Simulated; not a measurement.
## Electronic structure of CH₇NSSi₂ (SMILES [SiH3][SiH]1NCS1) in real space

Input file:

```
crystal:
  periodic: [false, false, false]
  atoms:
    - { symbol: Si, position_ang: [-1.3488, 0.8382, 1.1821] }
    - { symbol: Si, position_ang: [0.1783, 0.8626, -0.4845] }
    - { symbol: "N", position_ang: [1.4235, -0.2447, -0.348] }
    - { symbol: C, position_ang: [0.9114, -1.4218, -0.9672] }
    - { symbol: S, position_ang: [-0.1948, -0.4225, -2.12] }
    - { symbol: H, position_ang: [-0.8468, 1.5224, 2.404] }
    - { symbol: H, position_ang: [-2.5928, 1.6362, 0.7781] }
    - { symbol: H, position_ang: [-1.7503, -0.4919, 1.5209] }
    - { symbol: H, position_ang: [0.7305, 2.194, -0.8605] }
    - { symbol: H, position_ang: [1.747, -0.3898, 0.6507] }
    - { symbol: H, position_ang: [1.5458, -2.0796, -1.4575] }
    - { symbol: H, position_ang: [0.2739, -2.0583, -0.264] }
basis:
  gaussian:
    orbitals: "6-31G*"
hamiltonian:
  xc:
    name: wB97X
output:
  orbitals: {}
```

Command:

```sh
python energy_ch7nssi2.py
```

Method: SCF wB97X, Gaussian basis.

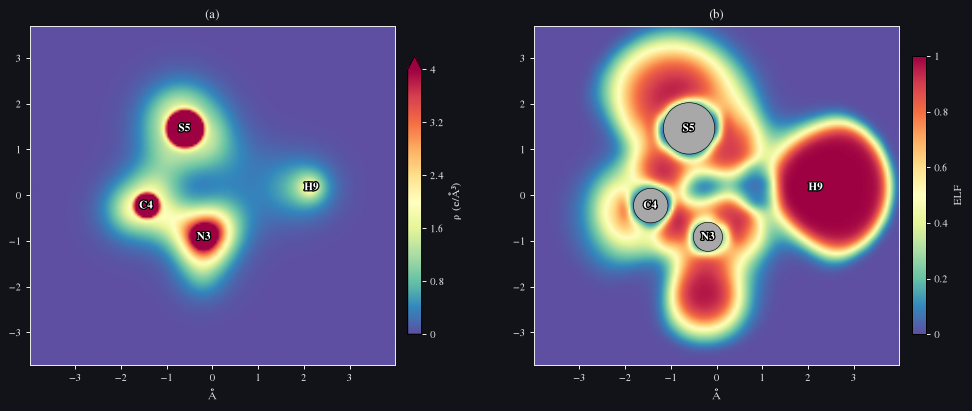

Figure 1. (a) total electron density; (b) ELF on the plane of atoms N3, C4 and S5. Grey discs cover the atomic cores in the ELF map.

**Read the bonding off the picture.**

The plane passes through N, C, S and H nuclei.
C–N (1.43 Å): the density is about 2 e/Å³ at the midpoint; the ELF peaks at about 0.95 between the atoms (localised, covalent bonding).
C–S (1.88 Å): ρ is about 1.1 e/Å³ halfway; the ELF peaks at about 0.90 between the atoms, as expected for a covalent bond.
The ELF also peaks beside S5, away from the bonds: lone-pair regions.

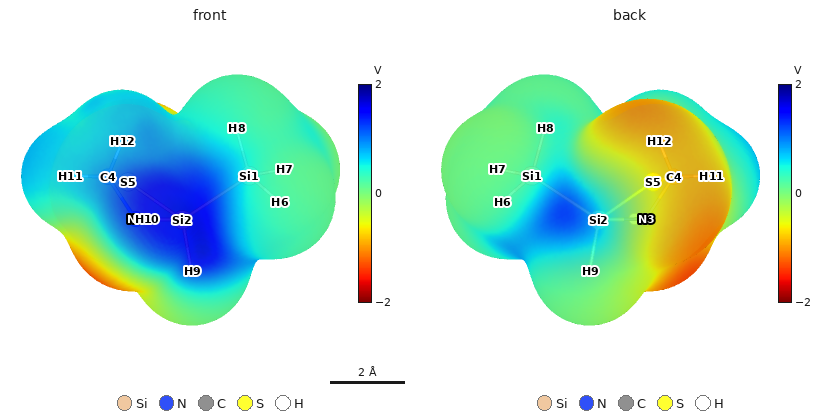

Figure 2. The molecular electrostatic potential painted on the density surface at 0.001 e/bohr³, seen from the front and from behind; the colour scale runs from red (negative) to blue (positive).

**Which sites attract a positive test charge, and which a negative one?**

A positive charge is drawn to the negative regions and a negative charge to the positive ones. The most negative region (about −1.3 V) lies over N3, the most positive (about +1.6 V) over Si2 and H10. N3 is a likely acceptor of a hydrogen bond.

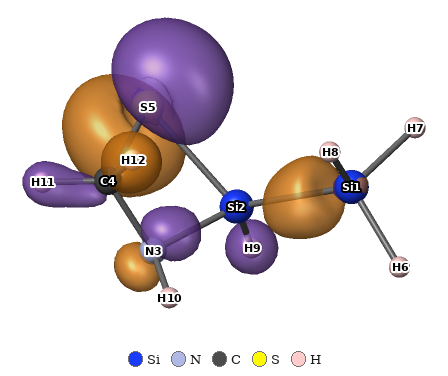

Figure 3. The HOMO at ±0.15 Å⁻³ᐟ² (orange and purple are the two phases), seen from one side.

**Where does this orbital lie, and at what energy?**

It lies mainly on S5 (about 60 %), Si2 (about 10 %) and Si1 (about 10 %). Its energy is −8.93 eV.

The run behind this (12 atoms in its input) took 6.3 s on one thread of Intel Xeon 6975P-C (Granite Rapids). The host was shared with other jobs. The program was a development build.
